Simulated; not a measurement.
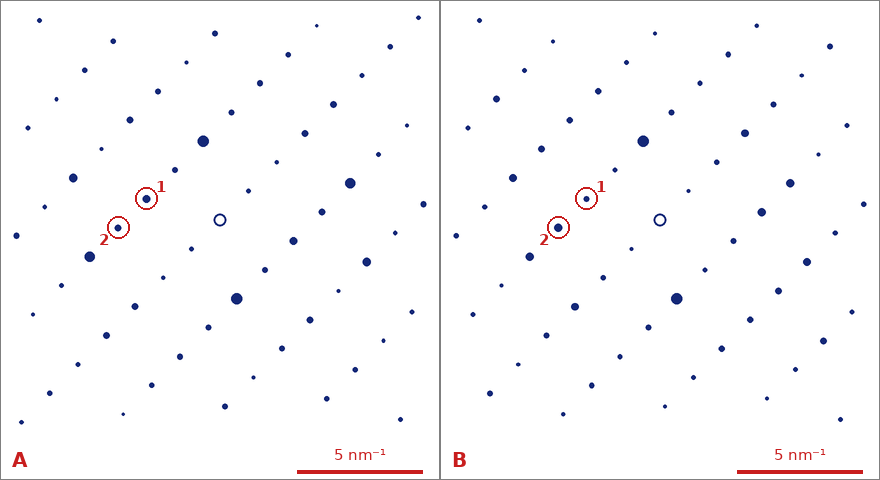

Kinematic electron diffraction patterns (200 kV, B = 0.5 Å², same scale) along [101] of the run's own cell, for the start and the end of one relaxation of Si11Au3 with DFT, PAW plane waves, pbe. k mesh 3×3×4. The start is a generated model structure, and the relaxation ends in the nearest stationary point of its symmetry, not necessarily the ground state. Spot 1 is -1 -1 1 and spot 2 is -1 -2 1 in both.

Start structure:

```yaml
crystal:
  lattice:
    - [6.35149, 3.69148, 0.00000]
    - [6.35149, -3.69148, 0.00000]
    - [3.11677, 0.00000, -5.66002]
  atoms:
    - { symbol: Si, position: [0.73360, 0.22780, 0.53040] }
    - { symbol: Si, position: [0.22780, 0.73360, 0.53040] }
    - { symbol: Si, position: [0.39060, 0.94460, 0.27180] }
    - { symbol: Si, position: [0.94460, 0.39060, 0.27180] }
    - { symbol: Au, position: [0.70960, 0.70960, 0.02270] }
    - { symbol: Si, position: [0.18880, 0.18880, 0.04520] }
    - { symbol: Si, position: [0.64600, 0.19260, 0.26730] }
    - { symbol: Si, position: [0.19260, 0.64600, 0.26730] }
    - { symbol: Au, position: [0.41080, 0.41080, 0.80440] }
    - { symbol: Au, position: [0.00000, 0.00000, 0.00000] }
    - { symbol: Si, position: [0.38670, 0.08590, 0.50740] }
    - { symbol: Si, position: [0.08590, 0.38670, 0.50740] }
    - { symbol: Si, position: [0.50850, 0.50850, 0.05100] }
    - { symbol: Si, position: [0.91850, 0.91850, 0.72330] }
```

Which pattern belongs to the start structure, and which to the relaxed one?

A is the start: its cell gives d(1) = 3.259 Å, d(2) = 2.438 Å and an angle of 20.4°. The spot positions hardly differ, so the intensities decide: those computed from the start structure match A, and B is the relaxed structure.

Name reflections whose intensity changes strongly on relaxation.

2 1 -2 goes from 0.45 to 12 % of the strongest spot; 1 1 -1 goes from 23 to 6.4 % of the strongest spot; 0 4 0 goes from 14 to 4.5 % of the strongest spot.

What did the relaxation do to the structure and the energy?

The cell was held fixed; with the mean shift removed, the atoms moved by up to 1.19 Å relative to the cell; the space group stayed Cm (No. 8); the free energy fell by 390 meV an atom.

Timing: the run behind this (14 atoms in its input) took 2.5 min of wall time on 2 threads of Intel Xeon Platinum 8488C (Sapphire Rapids). Launch command: `dft run input.yaml --threads 2 --pin off --max-ram 3584MiB --backend cpu --events-out ev --progress --plain --runs-dir out`. The host was shared, so the time is rough. The program was a development build.
